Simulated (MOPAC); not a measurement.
**ScHCl2O (SMILES [OH][Sc]([Cl])[Cl]): PM6-D3H4X (COSMO acetone)**

Aim: the energy difference between two shapes of ScHCl2O at PM6-D3H4X (COSMO acetone), from 2 runs. 

Program for the calculation: MOPAC 23.2.5.

11 further runs of the same task are left out: 1 that didn't finish, 10 set aside as unsound or not needed.

## 1. The molecule

ScHCl2O has 5 atoms, charge 0, and is taken as a singlet. SMILES: `[OH][Sc]([Cl])[Cl]`. The coordinates come from a PBE0-D4/def2-TZVP relaxation. This is one conformer, not always the lowest.

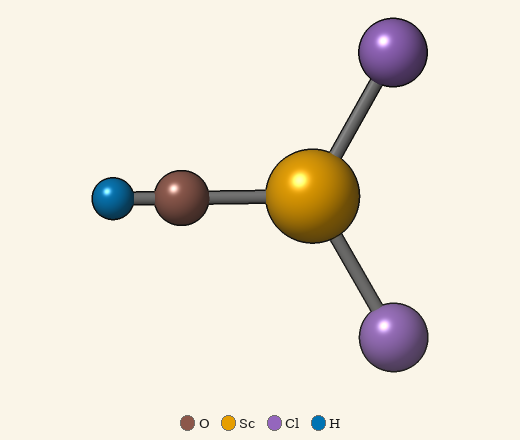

Viewed from a chosen angle; oxygen brown, scandium amber, chlorine purple, hydrogen blue.

## 2. The energy at PM6-D3H4X (COSMO acetone)

Input file input.mop:

```
PM6-D3H4X EPS=20.5 DISP MULLIK 1SCF AUX(PRECISION=6) THREADS=1
PM6-D3H4X energy

O      0.516400 1     1.204000 1     0.343500 1
Sc    -0.180000 1    -0.418400 1    -0.120800 1
Cl     0.842000 1    -2.335000 1     0.622500 1
Cl    -2.061200 1    -0.500100 1    -1.434100 1
H      0.882900 1     2.049600 1     0.588900 1
```

Launch:

```
$ mopac input.mop
```

input.out:

```text
MOPAC v23.2.5
PM6-D3H4X CALCULATION RESULTS
[...]
           Empirical Formula: H O Sc Cl2  =     5 atoms
      MOLECULAR POINT GROUP   :   C2v
[...]
     SCF FIELD WAS ACHIEVED
[...]
                              SUM =       -197.45690 KCAL/MOL = FINAL HEAT OF FORMATION
          VAN DER WAALS AREA      =        130.97 SQUARE ANGSTROMS
          TOTAL ENERGY            =       -858.00992 EV
          ELECTRONIC ENERGY       =       -512.20775 EV
          CORE-CORE REPULSION     =       -345.80217 EV
          DIELECTRIC ENERGY       =         -0.40216 EV
          COSMO AREA              =        130.97 SQUARE ANGSTROMS
          COSMO VOLUME            =        122.40 CUBIC ANGSTROMS
          IONIZATION POTENTIAL    =         10.333472 EV
          HOMO LUMO ENERGIES (EV) =        -10.333 -0.684
          NO. OF FILLED LEVELS    =         12
[...]
                             CARTESIAN COORDINATES
   1    O        0.516400000     1.204000000     0.343500000
   2   Sc       -0.180000000    -0.418400000    -0.120800000
   3   Cl        0.842000000    -2.335000000     0.622500000
   4   Cl       -2.061200000    -0.500100000    -1.434100000
   5    H        0.882900000     2.049600000     0.588900000
           Empirical Formula: H O Sc Cl2  =     5 atoms
      MOLECULAR POINT GROUP   :   C2v
[...]
              NET ATOMIC CHARGES AND DIPOLE CONTRIBUTIONS
  ATOM NO.   TYPE          CHARGE      No. of ELECS.   s-Pop       p-Pop       d-Pop
    1          O          -0.519720        6.5197     1.58800     4.93172
    2         Sc           0.850414        2.1496     0.46016     0.63672     1.05270
    3         Cl          -0.353697        7.3537     1.99007     5.36325     0.00038
    4         Cl          -0.355267        7.3553     1.99011     5.36478     0.00038
    5          H           0.378269        0.6217     0.62173
 DIPOLE           X         Y         Z       TOTAL
 POINT-CHG.     1.667     3.830     1.109     4.321
 HYBRID         0.027     0.049     0.010     0.056
 SUM            1.694     3.878     1.119     4.377
[...]
 * JOB ENDED NORMALLY *
[...]
```

Wall time 0.04 s (1 thread of Arm Neoverse V2, shared host).

## 3. The distorted shape at the same level

Input file cl2hosc.mop:

```
PM6-D3H4X 1SCF EPS=20.5 MULLIK DISP AUX(PRECISION=6) T=10M THREADS=1
Cl2HOSc

O 0.517602 1 1.141441 1 0.480129 1
Sc -0.233696 1 -0.556281 1 -0.059030 1
Cl 0.887161 1 -2.355313 1 0.662013 1
Cl -2.210317 1 -0.502099 1 -1.589767 1
H 0.901520 1 2.153940 1 0.615659 1
```

Launch:

```
$ mopac cl2hosc.mop
```

cl2hosc.out:

```text
MOPAC v23.2.5
PM6-D3H4X CALCULATION RESULTS
[...]
           Empirical Formula: H O Sc Cl2  =     5 atoms
      MOLECULAR POINT GROUP   :   C1
[...]
     SCF FIELD WAS ACHIEVED
[...]
                              SUM =       -182.46375 KCAL/MOL = FINAL HEAT OF FORMATION
          VAN DER WAALS AREA      =        135.09 SQUARE ANGSTROMS
          TOTAL ENERGY            =       -857.35950 EV
          ELECTRONIC ENERGY       =       -495.60150 EV
          CORE-CORE REPULSION     =       -361.75801 EV
          DIELECTRIC ENERGY       =         -0.52902 EV
          COSMO AREA              =        135.09 SQUARE ANGSTROMS
          COSMO VOLUME            =        126.19 CUBIC ANGSTROMS
          IONIZATION POTENTIAL    =         10.272896 EV
          HOMO LUMO ENERGIES (EV) =        -10.273 -0.658
          NO. OF FILLED LEVELS    =         12
[...]
                             CARTESIAN COORDINATES
   1    O        0.517602000     1.141441000     0.480129000
   2   Sc       -0.233696000    -0.556281000    -0.059030000
   3   Cl        0.887161000    -2.355313000     0.662013000
   4   Cl       -2.210317000    -0.502099000    -1.589767000
   5    H        0.901520000     2.153940000     0.615659000
           Empirical Formula: H O Sc Cl2  =     5 atoms
      MOLECULAR POINT GROUP   :   C1
[...]
              NET ATOMIC CHARGES AND DIPOLE CONTRIBUTIONS
  ATOM NO.   TYPE          CHARGE      No. of ELECS.   s-Pop       p-Pop       d-Pop
    1          O          -0.664031        6.6640     1.66449     4.99954
    2         Sc           1.020559        1.9794     0.44044     0.61856     0.92044
    3         Cl          -0.269581        7.2696     1.98847     5.28074     0.00037
    4         Cl          -0.514259        7.5143     1.99392     5.52001     0.00032
    5          H           0.427312        0.5727     0.57269
 DIPOLE           X         Y         Z       TOTAL
 POINT-CHG.     3.365     2.343     2.513     4.809
 HYBRID        -0.602     0.197    -0.261     0.685
 SUM            2.763     2.541     2.252     4.377
[...]
 * JOB ENDED NORMALLY *
[...]
```

Run time: 0.04 s. Hardware: 1 thread of Arm Neoverse V2, shared host.

## 4. Results

At PM6-D3H4X (COSMO acetone):

| quantity | value |
| --- | --- |
| first shape: total energy | -31.53128 Eh |
| first shape: dipole moment | 4.38 D |
| first shape: HOMO energy | -10.33 eV |
| first shape: LUMO energy | -0.68 eV |
| first shape: HOMO–LUMO gap | 9.65 eV |
| first shape: dispersion energy | -1.66 kJ/mol |
| first shape: heat of formation | -197.5 kcal/mol |
| distorted shape: total energy | -31.50738 Eh |
| distorted shape: dipole moment | 4.38 D |
| distorted shape: HOMO energy | -10.27 eV |
| distorted shape: LUMO energy | -0.66 eV |
| distorted shape: HOMO–LUMO gap | 9.62 eV |
| distorted shape: dispersion energy | -1.68 kJ/mol |
| distorted shape: heat of formation | -182.5 kcal/mol |
| energy change with the atoms displaced | 0.650 eV |

In words: With the atoms displaced the energy rises by 0.65 eV (15.0 kcal/mol). The first shape isn't relaxed at this level, so the change isn't measured from a minimum. Mulliken charges (distorted shape) run from -0.73 on O1 to +1.37 on Sc2.
